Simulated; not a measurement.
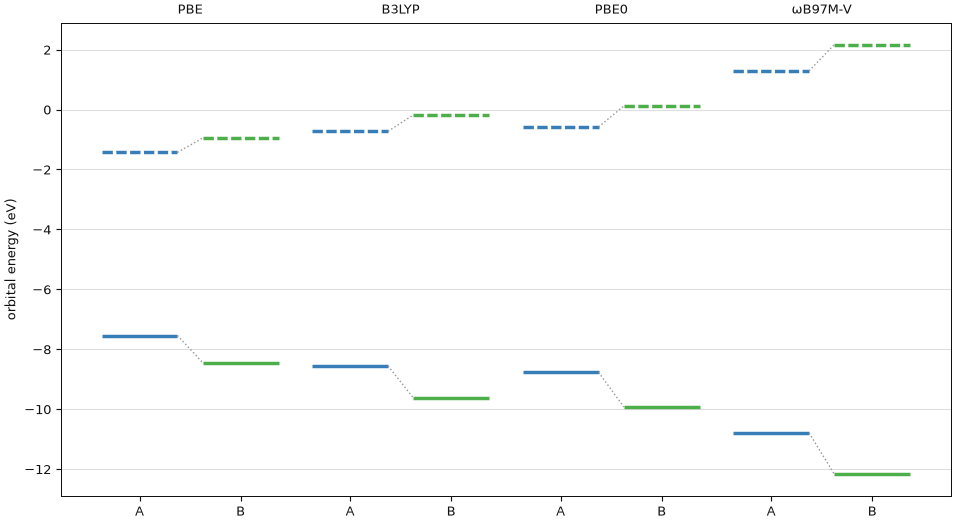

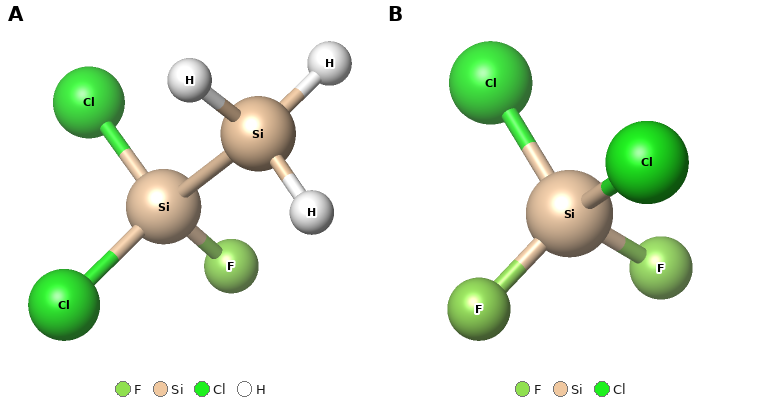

One change: A, Si₂H₃Cl₂F (SMILES F[Si]([SiH3])(Cl)Cl), becomes B, SiCl₂F₂ (SMILES F[Si](F)(Cl)Cl). SiH₃ on Si is replaced by F. HOMO (solid) and LUMO (dashed) computed in def2-TZVPP at PBE0-D4/def2-TZVP geometries, both minima by their frequencies, gas phase. Empty levels above zero depend strongly on the basis.

> What does the change do to HOMO and LUMO?

PBE: the HOMO falls by 0.91 eV, the LUMO rises by 0.48 eV, and the separation goes from 6.11 to 7.50 eV. B3LYP: the HOMO falls by 1.07 eV, the LUMO rises by 0.55 eV, and the separation goes from 7.83 to 9.44 eV. PBE0: the HOMO falls by 1.16 eV, the LUMO rises by 0.70 eV, and the separation goes from 8.19 to 10.04 eV. ωB97M-V: the HOMO falls by 1.38 eV, the LUMO rises by 0.88 eV, and the separation goes from 12.08 to 14.34 eV.

> Do the functionals agree on the effect?

They agree on the direction for both levels; the HOMO shift lies between −1.38 and −0.91 eV and the LUMO shift between 0.48 and 0.88 eV, while the separations themselves differ by up to 6.8 eV between functionals.
